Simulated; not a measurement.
# Rb on the Ni(100) surface

Rb atoms on one face of a Ni(100) slab of four planes, one for every four atoms of the outermost plane. The atoms were relaxed with PBE. Deeper planes are drawn paler.

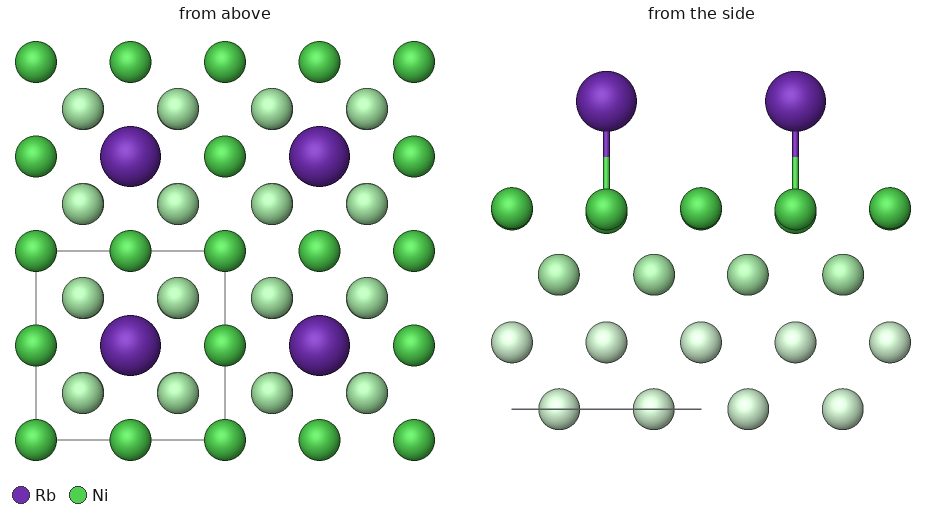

Each Rb sits on top of one atom, 2.86 Å above the outermost plane of Ni, with Rb–Ni distances of 2.94 Å. Whether another site would be lower in energy isn't told by this run.

Run time: 16 min on 4 threads of Arm Neoverse V1, shared host (relaxation of atoms and DOS, PBE, spin-polarised, RbNi16, 17 atoms, k-mesh 6×6×1, cutoff 420 eV).
